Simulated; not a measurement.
**TlBi (wurtzite type): Wannier runs under varied settings**

Aim: run 4 Wannier inputs for TlBi (wurtzite type) as typed, and read from each log whether it ends well.

Method: plane waves, PAW; the settings change from run to run, as each input shows.

## (1) Starting point

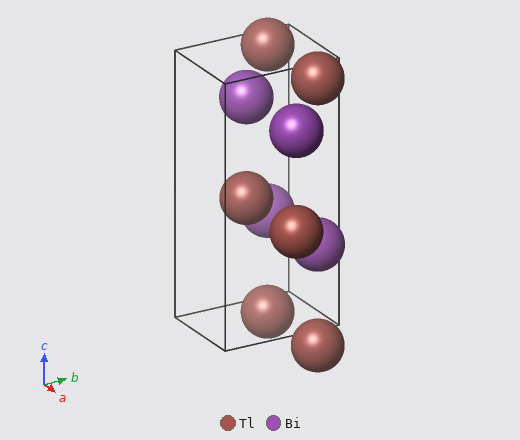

Start, viewed slightly off an axis; thallium brown, bismuth purple. 2×1×1 cells are drawn. Atoms on the faces are drawn again on the opposite ones.

Coordinates:

```
Tl Bi
1.0
     4.89438    0.00000    0.00000
    -2.44719    4.23866    0.00000
     0.00000    0.00000    7.95273
Tl Bi
2 2
Direct
  0.33333 0.66667 0.99845
  0.66667 0.33333 0.49845
  0.33333 0.66667 0.37655
  0.66667 0.33333 0.87655
```

The cell was relaxed beforehand with r2SCAN; those runs aren't shown.

## (2) Input 1

Input file input.yaml:

```yaml
crystal:
  lattice:
    - [4.8943821545, 0.0, 0.0]
    - [-2.4471910773, 4.2386592816, 0.0]
    - [0.0, 0.0, 7.9527334333]
  atoms:
    - { symbol: Tl, position: [0.3333333333, 0.6666666667, -0.0015499564] }
    - { symbol: Tl, position: [0.6666666667, 0.3333333333, 0.4984500436] }
    - { symbol: Bi, position: [0.3333333333, 0.6666666667, 0.3765499564] }
    - { symbol: Bi, position: [0.6666666667, 0.3333333333, 0.8765499564] }
kpoints:
  mp_grid: { grid: [6, 6, 4] }
  band_path:
    path:
      - [[0.0, 0.0, 0.0], [0.5, 4.065648249402e-17, -4.6298838661e-35], [0.3333333333333, 0.3333333333333, -4.185125645301e-35], [0.0, 0.0, 0.0], [-1.262791617596e-64, -3.619170859493e-53, 0.5], [0.5, 4.065648249402e-17, 0.5], [0.3333333333333, 0.3333333333333, 0.5], [-1.262791617596e-64, -3.619170859493e-53, 0.5]]
      - [[0.5, 4.065648249402e-17, 0.5], [0.5, 4.065648249402e-17, -4.6298838661e-35]]
      - [[0.3333333333333, 0.3333333333333, 0.5], [0.3333333333333, 0.3333333333333, -4.185125645301e-35]]
    npoints: 10
hamiltonian:
  xc: r2scan
scf:
  occupations: { method: fermi_dirac, width: 0.02 }
  n_extra_bands: 6
output:
  forces: false
  stress: false
  eigenvalues: true
  wannier:
    kmesh: [6, 6, 2]
    projections: [{ species: Bi, l: p, shell: 6 }]
    minimise: true
    write_hr: true
    conv_tol: 1.0e-08
    max_iter: 3000
  write_density: true
  write_potential: true
  elf: true
  volumetric_format: npy
```

Run with:

```bash
dft run input.yaml --threads 4 --pin off --max-ram 3686MiB --backend cpu --events-out ev --progress --plain --runs-dir out
```

What it wrote (excerpt; [...] marks lines left out):

```text
Warning: RAYON_NUM_THREADS=4 ignored (pool sized by the plan → 4); use --threads N
scf.n_extra_bands = 6 over 28 filled bands (N_el = 56.0): the run solves 34 bands
[...]
Pseudopotentials: kind: paw
Pseudopotential: Tl, paw, valence charge 13, recommended cutoff 500 eV (meta_gga), Tl.paw
Pseudopotential: Bi, paw, valence charge 15, recommended cutoff 500 eV (meta_gga), Bi.paw
Functional definition: r2SCAN
[...]
Crystal: 4 atoms, lattice volume = 164.984 Å³
Basis set: ecut = 500 eV, 4187 PW (Γ), exchange–correlation on 144×144×240 points (64 copies of the dense FFT grid, shifted against one another)
Bands: 34, of which v1, the nominal top of the filled ones, is band 28 counted from 1 (27 counted from 0)
Symmetry: 12 space group operations
Space group: P63mc (ITA 186), of the structure as read, at distance tolerance 5.5e-5 Å
k-points: 21 of 144 (time reversal used)
[...]
SCF iter   1: F=—  HF=-47738.511030 eV  |F-HF|=—  |Δ(HF+E_count)|=         —  Δρ=6.56e-3  dr2=4.40e-2  dr2_τ=2.79e-2  ethr=1.77e-3  ⟨swp⟩=7.4  Hψ=3133  notcnv=0
[...]
SCF iter   6: F=-47738.517159 eV  HF=-47738.517159 eV  |F-HF|=5.13e-8  |Δ(HF+E_count)|=   7.43e-7  Δρ=5.84e-6  dr2=2.81e-8  dr2_τ=2.46e-9  ethr=1.79e-10  ⟨swp⟩=6.7  Hψ=2912  notcnv=0
[...]
NSCF: frozen V_eff on 93 k-points
NSCF: frozen V_eff on 17 k-points
WARN: eigensolver did not converge in 10 slots of this pass, the one above among them; of largest residual over every band (k=4): 1 band(s) unlocked (lowest unlocked band 33, counted from 0; max residual 8.29e-4 eV among the unlocked bands, 8.29e-4 eV over every band); of lowest unlocked [...]
the Wannier pass solved 17 of the 72 points of its mesh, and has the states at the others by symmetry: states obtained by the crystal's operations at points that were solved too leave a residual of 3.02e-13 eV (read by the count's bands and the next), within 6.67e-6 eV
NSCF: frozen V_eff on 17 k-points
the Wannier pass solved 17 of the 72 points of its mesh, and has the states at the others by symmetry: states obtained by the crystal's operations at points that were solved too leave a residual of 3.03e-13 eV (read by the count's bands and the next), within 6.67e-6 eV
SCF converged after 6 iterations
Free energy (F): -47738.517159 eV
[...]
E sigma→0 (E₀):  -47738.516740 eV
Entropy (-TS):   -0.000838 eV (-0.210 meV/atom)
Fermi energy:    6.537191 eV
[...]
--- Band table (eV; the first three rows and the last of 21) ---
[...]
Wannier search: line search 1 of at most 3000: gauge-dependent spread (as the search counts it) 4.1721095 Å², largest recent change 7.3e-1 Å² and fall left 4.2e-3 Å² against conv_tol 1.0e-8 Å², 0 stops escaped
```

It took 38 s on 4 threads of Arm Neoverse N1, shared host; peak memory 0.91 GiB.

The run ended, but the log doubts its result. The cause: the eigensolver left some bands unconverged. Such a warning often concerns the highest empty bands alone; the analysis is set aside here to be safe.

## (3) Input 2

input.yaml: that of step 2 with these lines changed.

```diff
@@ -19,6 +19,6 @@
 hamiltonian:
-  xc: r2scan
+  xc: pbe
 scf:
   occupations: { method: fermi_dirac, width: 0.02 }
-  n_extra_bands: 6
+  n_extra_bands: 8
 output:
@@ -29,10 +29,7 @@
     kmesh: [6, 6, 2]
-    projections: [{ species: Bi, l: p, shell: 6 }]
+    projections: [{ species: Tl, l: s, shell: 6 }, { species: Bi, l: p, shell: 6 }]
     minimise: true
     write_hr: true
-    conv_tol: 1.0e-08
-    max_iter: 3000
-  write_density: true
-  write_potential: true
-  elf: true
-  volumetric_format: npy
+    conv_tol: 0.001
+    max_iter: 1000
+    disentanglement: { window: [-3.06, 18.94], frozen_window: [-0.06, 7.74] }
```

Run with:

```bash
dft run input.yaml --threads 4 --pin off --max-ram 3686MiB --backend cpu --events-out ev --progress --plain --runs-dir out
```

What it wrote:

```text
Warning: RAYON_NUM_THREADS=4 ignored (pool sized by the plan → 4); use --threads N
scf.n_extra_bands = 8 over 28 filled bands (N_el = 56.0): the run solves 36 bands
Engine: dft, aarch64-unknown-linux-gnu
Pseudopotentials: kind: paw
Pseudopotential: Tl, paw, valence charge 13, recommended cutoff 420 eV (normal), Tl.paw
Pseudopotential: Bi, paw, valence charge 15, recommended cutoff 420 eV (normal), Bi.paw
Functional definition: PBE
  parameter kappa = 0.804
  parameter beta = 0.06672455060314922
  exchange = pbe_x(kappa = kappa, mu = beta*pi^2/3)
  correlation = pbe_c(beta = beta)
Crystal: 4 atoms, lattice volume = 164.984 Å³
Basis set: ecut = 420 eV, 3273 PW (Γ)
Bands: 36, of which v1, the nominal top of the filled ones, is band 28 counted from 1 (27 counted from 0)
Symmetry: 12 space group operations
Space group: P63mc (ITA 186), of the structure as read, at distance tolerance 5.5e-5 Å
k-points: 21 of 144 (time reversal used)
Non-local potential: Tl, projectors of the file, l = 0: 2, l = 1: 2, l = 2: 2, l = 3: 1
Non-local potential: Bi, projectors of the file, l = 0: 2, l = 1: 2, l = 2: 2, l = 3: 2
PAW form: soft (Blöchl's): semilocal exchange-correlation on the pseudo side does not see the compensation charge
PAW one-centre angular grid: Tl, 590 points (default); XC on 64 Gauss nodes
PAW one-centre angular grid: Bi, 590 points (default); XC on 64 Gauss nodes
Initial density: superposition of atomic densities (neutral atoms: chi_scale 0, normalization atom), corrected by the library's trained network
Initial wavefunctions: pseudopotential atomic-orbital guess
Functional: x = pbe(κ = 0.804, μ = 0.2195149727645171), c = pbe(β = 0.06672455060314922)
SCF iter   1: F=—  HF=-47680.506833 eV  |F-HF|=—  |Δ(HF+E_count)|=         —  Δρ=1.77e-3  dr2=7.20e-3  ethr=1.77e-3  ⟨swp⟩=6.3  Hψ=3471  notcnv=0
preconditioner: auto → LDOS  [insulator: Δε(μ)=0.102 eV  Ē_g=17.055 eV  σ=0.020 eV  W_gap=0.71  n_scr=34 (ndim 8)  ℏωp=21.6 eV  f_vac=0.135  D(μ)=0.62/eV (n_scr^D=2)  ε∞_Penn≈2.6  β→1.0]
SCF iter   2: F=—  HF=-47680.506350 eV  |F-HF|=—  |Δ(HF+E_count)|=   4.83e-4  Δρ=9.85e-4  dr2=2.91e-3  ethr=1.29e-5  ⟨swp⟩=2.2  Hψ=1558  notcnv=0  defer=52
SCF iter   3: F=—  HF=-47680.505346 eV  |F-HF|=—  |Δ(HF+E_count)|=   1.00e-3  Δρ=3.35e-4  dr2=2.79e-4  ethr=5.20e-6  ⟨swp⟩=2.0  Hψ=1324  notcnv=0  defer=52
SCF iter   4: F=—  HF=-47680.505255 eV  |F-HF|=—  |Δ(HF+E_count)|=   9.07e-5  Δρ=4.93e-5  dr2=6.16e-6  ethr=4.98e-7  ⟨swp⟩=2.0  Hψ=1072  notcnv=0  defer=52
SCF iter   5: F=—  HF=-47680.505261 eV  |F-HF|=—  |Δ(HF+E_count)|=   5.93e-6  Δρ=1.56e-5  dr2=4.90e-7  ethr=1.10e-8  ⟨swp⟩=2.0  Hψ=1092  notcnv=0  defer=52
SCF iter   6: F=-47680.505261 eV  HF=-47680.505261 eV  |F-HF|=4.71e-9  |Δ(HF+E_count)|=   1.45e-8  Δρ=3.01e-6  dr2=9.36e-9  ethr=1.79e-10  ⟨swp⟩=8.1  Hψ=2903  notcnv=0
SCF 1 converged in 6 iterations: F = -47680.505261 eV  dr2 = 9.36e-9
NSCF: frozen V_eff on 93 k-points
NSCF: frozen V_eff on 17 k-points
the Wannier pass solved 17 of the 72 points of its mesh, and has the states at the others by symmetry: states obtained by the crystal's operations at points that were solved too leave a residual of 2.69e-13 eV (read by the count's bands and the next), within 6.67e-6 eV
NSCF: frozen V_eff on 17 k-points
the Wannier pass solved 17 of the 72 points of its mesh, and has the states at the others by symmetry: states obtained by the crystal's operations at points that were solved too leave a residual of 3.43e-13 eV (read by the count's bands and the next), within 6.67e-6 eV
NSCF: frozen V_eff on 17 k-points
the Wannier pass solved 17 of the 72 points of its mesh, and has the states at the others by symmetry: states obtained by the crystal's operations at points that were solved too leave a residual of 3.45e-13 eV (read by the count's bands and the next), within 6.67e-6 eV
SCF converged after 6 iterations
Free energy (F): -47680.505261 eV
Harris-Foulkes:  -47680.505261 eV  (|F-HF|=4.71e-9)
Internal energy: -47680.504463 eV  (E = F + TS)
E sigma→0 (E₀):  -47680.504862 eV
Entropy (-TS):   -0.000798 eV (-0.199 meV/atom)
Fermi energy:    6.739281 eV
--- Per-component energies (eV) ---
  E_band       = -380.715986
  E_kinetic    = 1275.650043
  E_local      = -6042.895770  (includes V_loc(G=0)·N_el)
  E_nonlocal   = 1752.057772
  E_hartree    = 2164.540758
  E_xc         = -759.973657
  E_vxc        = -568.143459  (∫ρ·V_xc dr)
  E_paw        = -41660.712070  (= ΣΔE_a)
  E_vpaw       = -1126.466343  (= ΣTr[D̂ρ^β])
  E_aug_tail   = -0.000815  (compensation charges beyond the density's cutoff)
  E_ewald      = -4409.170724
  E_smearing   = -0.000798  (= −TS)
  E_closure    = -0.000000  (closes the sum)
  Σ components = -47680.505261   (vs F -47680.505261, Δ=0.00e0)
--- Band table (eV; the first three rows and the last of 21) ---
  k-point 0: bands = ["-15.7872", "-15.7872", "-15.7869", "-15.7869", "-15.7836", "-15.7824", "-15.7652", "-15.7652", "-15.7621", "-15.7621", "-5.2322", "-4.8291", "-4.8083", "-4.8083", "-4.7886", "-4.7868", "-4.7868", "-4.7000", "-4.7000", "-4.6888", "-4.6888", "-3.4635", "0.6618", "3.4202", "5.8971", "5.9466", "5.9466", "6.9399", "6.9493", "6.9493", "9.6451", "9.6451", "9.9303", "11.0791", "11.0791", "11.2965"]
  k-point 1: bands = ["-15.7871", "-15.7871", "-15.7870", "-15.7870", "-15.7834", "-15.7825", "-15.7647", "-15.7647", "-15.7625", "-15.7625", "-5.2067", "-5.0053", "-4.8057", "-4.8057", "-4.7905", "-4.7905", "-4.6979", "-4.6979", "-4.6899", "-4.6899", "-4.5119", "-3.6742", "1.0489", "2.9355", "6.0635", "6.0635", "6.0749", "6.7587", "6.7587", "6.9769", "9.7775", "9.8508", "9.8508", "10.8286", "10.8286", "11.9229"]
  k-point 2: bands = ["-15.7870", "-15.7870", "-15.7870", "-15.7870", "-15.7830", "-15.7830", "-15.7636", "-15.7636", "-15.7636", "-15.7636", "-5.1316", "-5.1316", "-4.7986", "-4.7986", "-4.7986", "-4.7986", "-4.6935", "-4.6935", "-4.6935", "-4.6935", "-4.1062", "-4.1062", "1.9548", "1.9548", "6.3774", "6.3774", "6.3774", "6.3774", "6.5547", "6.5547", "10.3200", "10.3200", "10.3200", "10.3200", "10.7161", "10.7161"]
  k-point 20: bands = ["-15.7881", "-15.7881", "-15.7869", "-15.7869", "-15.7806", "-15.7806", "-15.7630", "-15.7630", "-15.7630", "-15.7630", "-5.2498", "-5.2498", "-4.7606", "-4.7606", "-4.7605", "-4.7605", "-4.7015", "-4.7015", "-4.7007", "-4.7007", "-3.1760", "-3.1760", "0.2821", "0.2821", "4.2508", "4.2508", "5.6378", "5.6378", "7.6518", "7.6518", "11.0020", "11.0020", "11.0524", "11.0524", "11.8988", "11.8988"]
Wannier search: line search 1 of at most 1000: gauge-dependent spread (as the search counts it) 4.9833107 Å², largest recent change 5.4e-1 Å² and fall left 2.4e-3 Å² against conv_tol 1.0e-3 Å², 0 stops escaped
WARN: <dir> 144 periodic images of 140 elements of H(R) lie 4.88e-4 to 1.95e-3 Å beyond their element's nearest image, near the 9.77e-4 Å window within which an element is shared among its images; whether they share it moves the interpolated H(k) by 8.4e-2 eV (Frobenius norm, root mean square over the Brillouin zone); at the model's own mesh points H(k) does not change
```

Run time: 33 s. Hardware: 4 threads of Arm Neoverse N1, shared host; peak memory 0.59 GiB.

The windows are typed on the program's own energy scale, on which the last band filled by count tops at 6.94 eV (the bands overlap, so it is not filled everywhere).

The head of wannier.spreads.toml:

```toml
omega_i_ang2 = 33.056580868496894
omega_d_ang2 = 0.39300928785148226
omega_od_ang2 = 4.580111471340061
omega_total_ang2 = 38.02970162768844
least_projectability = 0.4944124542444479
b_vectors_match_mmn = true
n_iter = 8
converged = true
rejected_fitted_steps = 0
dis_converged = true
dis_n_iter = 47
dis_n_moved = 0
dis_level_miss = 0.012800702447957564
```

The functions (centres in Å, on-site energies from the highest level of the last filled band):

```tsv
n	x	y	z	spread (Å²)	on-site (eV)	nearest atoms	distance (Å)
1	0.000	2.824	-0.064	4.318	-3.677	Tl1	0.05
2	2.447	1.414	3.913	4.318	-3.677	Tl2	0.05
3	0.000	2.805	2.695	4.710	-1.664	Bi3	0.30
4	0.000	2.648	3.113	5.004	-1.637	Bi3	0.21
5	0.000	3.038	3.113	4.983	-1.641	Bi3	0.24
6	2.447	1.434	6.672	4.710	-1.664	Bi4	0.30
7	2.447	1.590	7.090	5.004	-1.637	Bi4	0.21
8	2.447	1.201	7.089	4.983	-1.641	Bi4	0.24
```

Along the path each interpolated band stays within 0.03, 0.03, 0.02, 0.03, 0.05, 0.02, 0.18, 0.19 eV of the nearest computed level, from the lowest band up; bands outside the frozen window needn't match, and between the mesh's points a coarse mesh lets the others stray too.

## (4) Input 3

input.yaml: that of step 3 with these lines changed.

```diff
@@ -22,3 +22,3 @@
   occupations: { method: fermi_dirac, width: 0.02 }
-  n_extra_bands: 8
+  n_extra_bands: 6
 output:
@@ -28,8 +28,7 @@
   wannier:
-    kmesh: [6, 6, 2]
-    projections: [{ species: Tl, l: s, shell: 6 }, { species: Bi, l: p, shell: 6 }]
+    kmesh: [7, 7, 7]
+    projections: [{ species: Bi, l: s, shell: 6 }, { species: Bi, l: p, shell: 6 }]
     minimise: true
     write_hr: true
-    conv_tol: 0.001
+    conv_tol: 1.0e-08
     max_iter: 1000
-    disentanglement: { window: [-3.06, 18.94], frozen_window: [-0.06, 7.74] }
```

Run with:

```bash
dft run input.yaml --threads 4 --pin off --max-ram 3686MiB --backend cpu --events-out ev --progress --plain --runs-dir out
```

What it wrote (excerpt; [...] marks lines left out):

```text
Warning: RAYON_NUM_THREADS=4 ignored (pool sized by the plan → 4); use --threads N
scf.n_extra_bands = 6 over 28 filled bands (N_el = 56.0): the run solves 34 bands
[...]
Pseudopotentials: kind: paw
Pseudopotential: Tl, paw, valence charge 13, recommended cutoff 420 eV (normal), Tl.paw
Pseudopotential: Bi, paw, valence charge 15, recommended cutoff 420 eV (normal), Bi.paw
Functional definition: PBE
[...]
Crystal: 4 atoms, lattice volume = 164.984 Å³
Basis set: ecut = 420 eV, 3273 PW (Γ)
Bands: 34, of which v1, the nominal top of the filled ones, is band 28 counted from 1 (27 counted from 0)
Symmetry: 12 space group operations
Space group: P63mc (ITA 186), of the structure as read, at distance tolerance 5.5e-5 Å
k-points: 21 of 144 (time reversal used)
[...]
SCF iter   1: F=—  HF=-47680.506805 eV  |F-HF|=—  |Δ(HF+E_count)|=         —  Δρ=1.77e-3  dr2=7.20e-3  ethr=1.77e-3  ⟨swp⟩=7.1  Hψ=3330  notcnv=0
[...]
WARN: eigensolver did not converge in 8 slots of this pass, the one above among them; of largest residual over every band (k=15): 1 band(s) unlocked (lowest unlocked band 33, counted from 0; max residual 1.90e-4 eV among the unlocked bands, 1.90e-4 eV over every band); of lowest unlocked [...]
the Wannier pass solved 36 of the 343 points of its mesh, and has the states at the others by symmetry: states obtained by the crystal's operations at points that were solved too leave a residual of 1.96e-13 eV (read by the count's bands and the next), within 6.67e-6 eV
NSCF: frozen V_eff on 36 k-points
the Wannier pass solved 36 of the 343 points of its mesh, and has the states at the others by symmetry: states obtained by the crystal's operations at points that were solved too leave a residual of 2.79e-13 eV (read by the count's bands and the next), within 6.67e-6 eV
SCF converged after 6 iterations
Free energy (F): -47680.505261 eV
[...]
E sigma→0 (E₀):  -47680.504862 eV
Entropy (-TS):   -0.000798 eV (-0.199 meV/atom)
Fermi energy:    6.739281 eV
[...]
--- Band table (eV; the first three rows and the last of 21) ---
[...]
Wannier search: line search 1 of at most 1000: gauge-dependent spread (as the search counts it) 8.1028286 Å², largest recent change 4.1e0 Å² and fall left 2.9e-2 Å² against conv_tol 1.0e-8 Å², 0 stops escaped
```

Run time: 36 s. Hardware: 4 threads of Arm Neoverse N1, shared host; peak memory 1.1 GiB.

The run ended, but the log doubts its result. The cause: the eigensolver left some bands unconverged. Such a warning often concerns the highest empty bands alone; the analysis is set aside here to be safe.

## (5) Input 4

input.yaml: that of step 4 with these lines changed.

```diff
@@ -28,7 +28,7 @@
   wannier:
-    kmesh: [7, 7, 7]
-    projections: [{ species: Bi, l: s, shell: 6 }, { species: Bi, l: p, shell: 6 }]
+    kmesh: [6, 6, 2]
+    projections: [{ species: Bi, l: p, shell: 6 }]
     minimise: true
     write_hr: true
-    conv_tol: 1.0e-08
+    conv_tol: 0.001
     max_iter: 1000
```

Run with:

```bash
dft run input.yaml --threads 4 --pin off --max-ram 3686MiB --backend cpu --events-out ev --progress --plain --runs-dir out
```

What it wrote (excerpt; [...] marks lines left out):

```text
Warning: RAYON_NUM_THREADS=4 ignored (pool sized by the plan → 4); use --threads N
scf.n_extra_bands = 6 over 28 filled bands (N_el = 56.0): the run solves 34 bands
[...]
Pseudopotentials: kind: paw
Pseudopotential: Tl, paw, valence charge 13, recommended cutoff 420 eV (normal), Tl.paw
Pseudopotential: Bi, paw, valence charge 15, recommended cutoff 420 eV (normal), Bi.paw
Functional definition: PBE
[...]
Crystal: 4 atoms, lattice volume = 164.984 Å³
Basis set: ecut = 420 eV, 3273 PW (Γ)
Bands: 34, of which v1, the nominal top of the filled ones, is band 28 counted from 1 (27 counted from 0)
Symmetry: 12 space group operations
Space group: P63mc (ITA 186), of the structure as read, at distance tolerance 5.5e-5 Å
k-points: 21 of 144 (time reversal used)
[...]
SCF iter   1: F=—  HF=-47680.506805 eV  |F-HF|=—  |Δ(HF+E_count)|=         —  Δρ=1.77e-3  dr2=7.20e-3  ethr=1.77e-3  ⟨swp⟩=7.1  Hψ=3330  notcnv=0
[...]
SCF iter   6: F=-47680.505261 eV  HF=-47680.505261 eV  |F-HF|=3.77e-9  |Δ(HF+E_count)|=   2.95e-8  Δρ=2.96e-6  dr2=9.82e-9  ethr=1.79e-10  ⟨swp⟩=6.7  Hψ=2580  notcnv=0
[...]
NSCF: frozen V_eff on 93 k-points
NSCF: frozen V_eff on 17 k-points
[...]
WARN: eigensolver did not converge in 5 slots of this pass, the one above among them; of largest residual over every band (k=5): 2 band(s) unlocked (lowest unlocked band 32, counted from 0; max residual 2.18e-4 eV among the unlocked bands, 2.18e-4 eV over every band); of lowest unlocked [...]
the Wannier pass solved 17 of the 72 points of its mesh, and has the states at the others by symmetry: states obtained by the crystal's operations at points that were solved too leave a residual of 3.35e-13 eV (read by the count's bands and the next), within 6.67e-6 eV
NSCF: frozen V_eff on 17 k-points
the Wannier pass solved 17 of the 72 points of its mesh, and has the states at the others by symmetry: states obtained by the crystal's operations at points that were solved too leave a residual of 2.14e-13 eV (read by the count's bands and the next), within 6.67e-6 eV
SCF converged after 6 iterations
Free energy (F): -47680.505261 eV
[...]
E sigma→0 (E₀):  -47680.504862 eV
Entropy (-TS):   -0.000798 eV (-0.199 meV/atom)
Fermi energy:    6.739281 eV
[...]
--- Band table (eV; the first three rows and the last of 21) ---
[...]
Wannier search: line search 1 of at most 1000: gauge-dependent spread (as the search counts it) 4.4532718 Å², largest recent change 7.6e-1 Å² and fall left 4.7e-3 Å² against conv_tol 1.0e-3 Å², 0 stops escaped
WARN: <dir> 8 periodic images of 8 elements of H(R) lie 4.88e-4 to 1.95e-3 Å beyond their element's nearest image, near the 9.77e-4 Å window within which an element is shared among its images; whether they share it moves the interpolated H(k) by 5.6e-3 eV (Frobenius norm, root mean square [...]
```

It took 21 s on 4 threads of Arm Neoverse N1, shared host; peak memory 0.58 GiB.

The run ended, but the log doubts its result. The cause: the eigensolver left some bands unconverged. Such a warning often concerns the highest empty bands alone; the analysis is set aside here to be safe.

## (6) How the runs ended

```tsv
input	settings	ended	result	fault	time
1	r2SCAN, 6 functions, 6×6×2	ended with warnings		the eigensolver left some bands unconverged	38 s
2	PBE, 8 functions, 6×6×2, window -3.06 to 18.94 eV, frozen -0.06 to 7.74 eV	converged	spread 38.03 Å²		33 s
3	PBE, 8 functions, 7×7×7	ended with warnings		the eigensolver left some bands unconverged	36 s
4	PBE, 6 functions, 6×6×2	ended with warnings		the eigensolver left some bands unconverged	21 s
```

In words: 3 ended with warnings, 1 converged. These numbers test the settings; they aren't properties of the solid.
